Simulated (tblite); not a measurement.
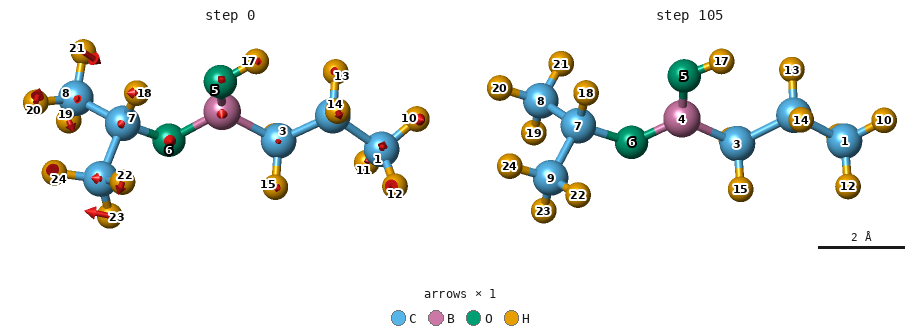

The structure of C$_{6}$H$_{15}$BO$_{2}$ before (left) and after (right) a relaxation, at one scale. The red arrows give the displacements, at their true length.

Style: ball-and-stick. Shown face on.

These are results of GFN2-xTB geometry optimisation, gas phase (tblite), not measurements. 

Describe what moved and what it gained.

Over 105 geometry steps the energy falls by 31.7 kcal/mol. An H atom moves most after the best rigid fit: 0.71 Å. By element the largest moves are H 0.71 Å, O 0.37 Å, B 0.29 Å, C 0.28 Å. Near-neighbour distances that change, for instance: B–O 1.487 → 1.344 Å, B–O 1.461 → 1.366 Å, C–C 1.483 → 1.531 Å, C–O 1.389 → 1.423 Å. Bond angles that change, for instance: B–O–C 111.0° → 124.0°, C–C–H 117.0° → 109.6°, C–C–C 107.0° → 112.1°. Groups turn about C–C by about 30°, C–C by about 25°.

Timing: the GFN2-xTB geometry optimisation behind this (24 atoms in its input) took 0.68 s (wall time) on one thread of Arm Neoverse V2, with a peak memory of 0.18 GiB. The host was shared, so the time is rough.
